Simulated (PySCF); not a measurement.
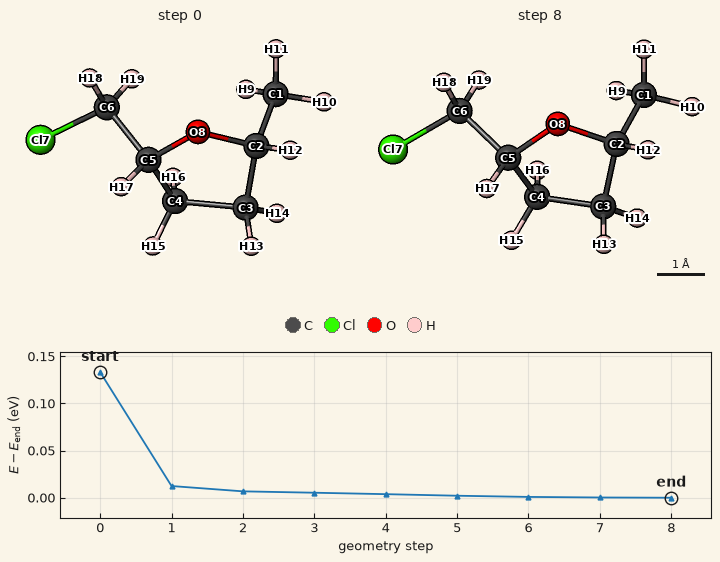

First and last geometry of a relaxation of C6H11ClO, with the history of the run. A ball-and-stick model, seen face on.

The start comes from GFN2-xTB. Its atoms were then displaced at random by about 0.01 Å.

Level of theory: PBE0-D3(BJ)/def2-SVP geometry optimisation, gas phase in PySCF. 

Q: What do the curves and the structures tell?

A: It converged. After 8 geometry steps the energy has fallen by 0.133 eV. The atom that moves furthest after the best rigid fit is Cl7 (0.33 Å). Largest moves by element: Cl 0.33 Å, H 0.28 Å, O 0.25 Å, C 0.18 Å. Among the contacts that change: C3–C4 1.574 → 1.523 Å, C1–H9 1.073 → 1.102 Å, C5–C6 1.537 → 1.515 Å, C2–O8 1.445 → 1.423 Å. Among the angles between lasting bonds that change: C4–C5–O8 109.3° → 106.3°, C2–C1–H9 114.2° → 111.4°, O8–C5–H17 106.5° → 109.3°.

The PBE0-D3(BJ)/def2-SVP geometry optimisation behind this (19 atoms in its input) took 1.8 min on one thread of AMD EPYC 7B13, with a peak memory of 0.82 GiB. The host was shared with other jobs, which can slow a run.
